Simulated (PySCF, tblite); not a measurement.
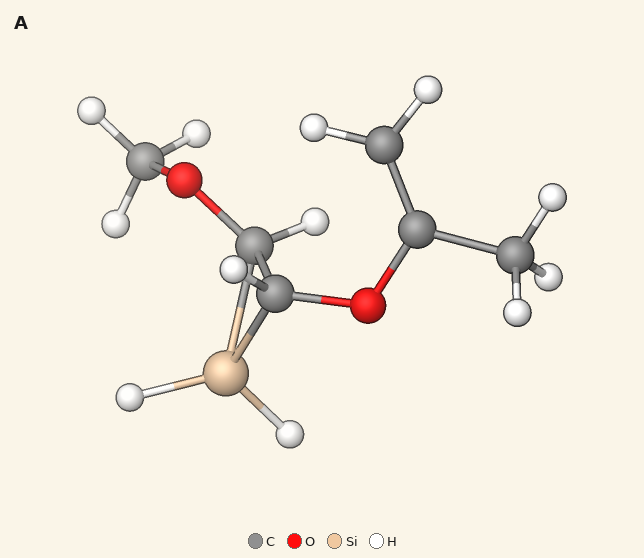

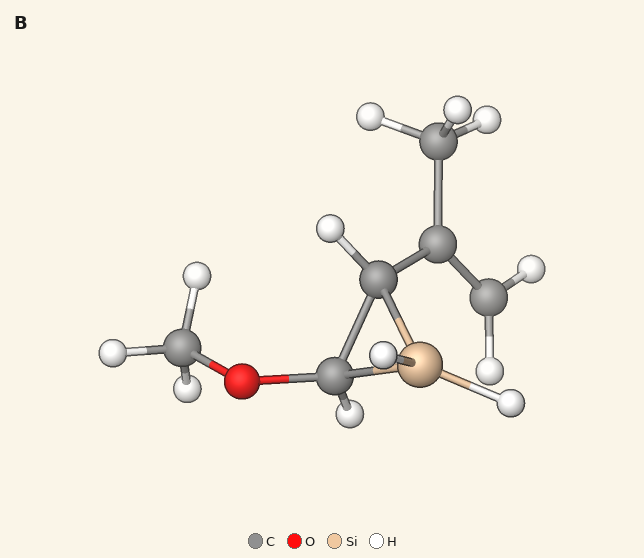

Two related species, optimised with GFN2-xTB; properties computed with PySCF 2.14.0. Both: charge 0, singlet.

**Identify both.**

A is C6H12O2Si (C=C(C)O[C@@H]1[SiH2][C@H]1OC), B is C6H12OSi (C=C(C)[C@@H]1[SiH2][C@H]1OC).

Compare them. With PBE0/pcSseg-1: dipole moment (D), HOMO–LUMO gap (eV), HOMO energy (Kohn–Sham orbital) (eV), shielding of Si (ppm), Hirshfeld charge of Si (e), IAO charge of Si (e). With GFN2-xTB: mean Si–C length (Å), mean Si–H length (Å).

| quantity | A | B |
| --- | --- | --- |
| dipole moment (D) | 1.66 | 0.79 |
| HOMO–LUMO gap (eV) | 6.60 | 6.13 |
| HOMO energy (Kohn–Sham orbital) (eV) | −6.49 | −6.33 |
| shielding of Si (ppm) | 485.4 | 462.8 |
| Hirshfeld charge of Si (e) | 0.29 | 0.31 |
| IAO charge of Si (e) | 0.59 | 0.65 |
| mean Si–C length (Å) | 1.898 | 1.895 |
| mean Si–H length (Å) | 1.448 | 1.449 |

Each is one conformer, and GFN2-xTB frequency runs at these geometries show minima.

The geometry is semi-empirical. Around Si such bond lengths and angles can be off by a tenth of an ångström or more and by several degrees, and values that hang on the shape move with them.

Wall-clock times with 20 to 21 atoms in the input: PBE0/pcSseg-1 NMR shielding in PySCF (2 runs), 1.8 to 2.5 min each. They ran on one thread of Intel Xeon at 2.5 GHz. The times give a sense of scale. The hosts were shared with other jobs.
